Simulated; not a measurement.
**AlH₄ (doublet): inputs that go wrong at distance H2–H3 = 0.944 Å**

2 inputs are run for AlH₄ (doublet) as typed; the log has to tell whether the result can be used and what must change.

Method: the settings change from run to run; program: unnamed code, Gaussian basis.

27 further runs of the same task are left out: 8 for a known fault of the program, 4 for a mislabelled method, 10 that didn't finish, 5 set aside as unsound or not needed.

### Step 1. The system

The geometry derives from a PBE0/def2-TZVP stationary point (not a proven minimum). One bond is set to the value named and the two fragments are kept rigid.

5 atoms, charge 0, spin multiplicity 2.

Atoms are counted from 1 here; the program's logs count them from 0.

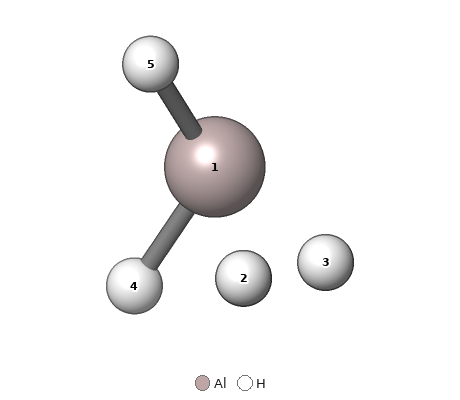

The geometry (aluminium light grey, hydrogen white); atoms are numbered from 1 in the order of the file.

### Step 2. Attempt 1

File in.yaml:

```yaml
crystal:
  periodic: [false, false, false]
  atoms:
    - {symbol: Al, position_ang: [-0.054100, 0.000227, -0.132547]}
    - {symbol: H, position_ang: [0.454489, 0.001882, 1.985993]}
    - {symbol: H, position_ang: [-0.488725, -0.011307, 1.949802]}
    - {symbol: H, position_ang: [0.739068, 1.383390, -0.188576]}
    - {symbol: H, position_ang: [0.743379, -1.380049, -0.199069]}
basis:
  gaussian: {orbitals: 6-31G}
correlation: {active_space: {window: {electrons: 3, orbitals: 3}}}
magnetization: {spin_polarized: true, initial_magnetization: 1}
```

Started as:

```bash
$ dft run in.yaml --threads 1 --pin off --events-out ev --progress --plain --max-ram 2393MiB
```

Log:

```text
Error: invalid value for `correlation.active_space`: it starts from restricted Hartree–Fock orbitals; set hamiltonian.xc: hf without magnetization.spin_polarized
```

Wall time 0.03 s (1 thread of Arm Neoverse V1, shared host).

**Diagnosis.** The run was refused. An active space is asked on unrestricted orbitals. Cure: drop spin_polarized: true.

### Step 3. Attempt 2

File in.yaml:

```yaml
crystal:
  periodic: [false, false, false]
  atoms:
    - {symbol: Al, position_ang: [-0.054100, 0.000227, -0.132547]}
    - {symbol: H, position_ang: [0.454489, 0.001882, 1.985993]}
    - {symbol: H, position_ang: [-0.488725, -0.011307, 1.949802]}
    - {symbol: H, position_ang: [0.739068, 1.383390, -0.188576]}
    - {symbol: H, position_ang: [0.743379, -1.380049, -0.199069]}
basis:
  gaussian: {orbitals: STO-3G}
magnetization: {spin_polarized: false, initial_magnetization: 2}
correlation: {method: ccsd_t, electrons: outside_noble_gas}
```

Same command.

Log:

```text
Error: a molecule whose nuclei and cores have a total charge of 17 cannot have a net charge of 0 together with 2 unpaired electrons
```

It took 0.03 s on 1 thread of Arm Neoverse V1, shared host.

**Diagnosis.** The run was refused. The number of unpaired electrons doesn't fit the electron count. Fix: make charge and initial_magnetization agree.

### Step 4. How the runs ended

```csv
attempt,level,ended,cause,time
1,"CASSCF(3,3)/6-31G",refused,an active space is asked on unrestricted orbitals,0.03 s
2,CCSD(T) on ROHF/STO-3G,refused,the number of unpaired electrons doesn't fit the electron count,0.03 s
```

2 refused.
